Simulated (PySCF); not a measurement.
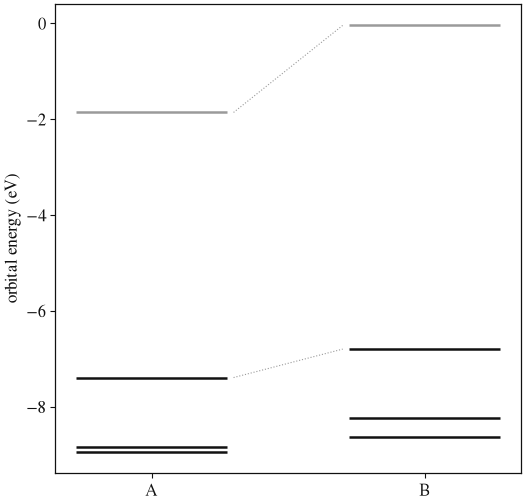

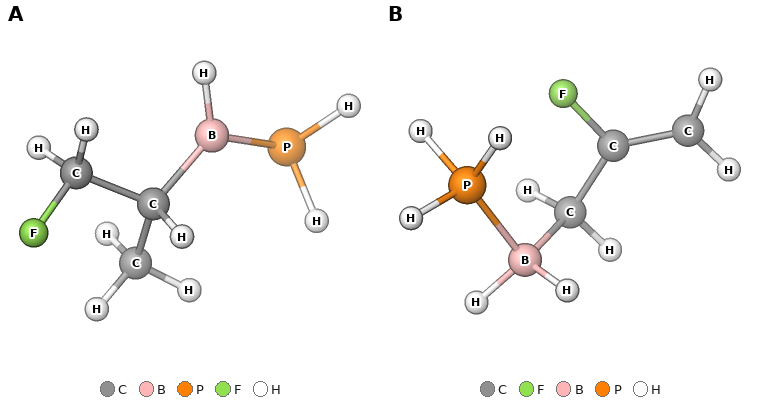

Related molecules: A is C₃H₉BFP, SMILES C[C@@H](BP)CF; B is C₃H₉BFP, SMILES C=C(F)C[BH2-][PH3+]. Frontier orbital energies, B3LYP/def2-SVPD, PySCF, at a GFN2-xTB geometry (no frequency check); drawn are at most three filled levels and, in grey, the LUMO with any level within 0.03 eV of it; dotted lines join the HOMOs and the LUMOs.

**What does the change do to the frontier levels?**

From A to B the HOMO rises by 0.59 eV and the LUMO rises by 1.82 eV, so the separation goes from 5.53 to 6.76 eV.

Limits of at least one run: one conformer of a flexible molecule; the tight-binding geometry is rougher than a DFT one and adds to the error.

Timing: of two timed runs behind this (TDDFT B3LYP/def2-SVPD; inputs of 15 atoms), the shorter took 52 s of wall time and the longer 55 s, on one thread of Arm Neoverse N1. The hosts were shared with other jobs, which can slow a run.
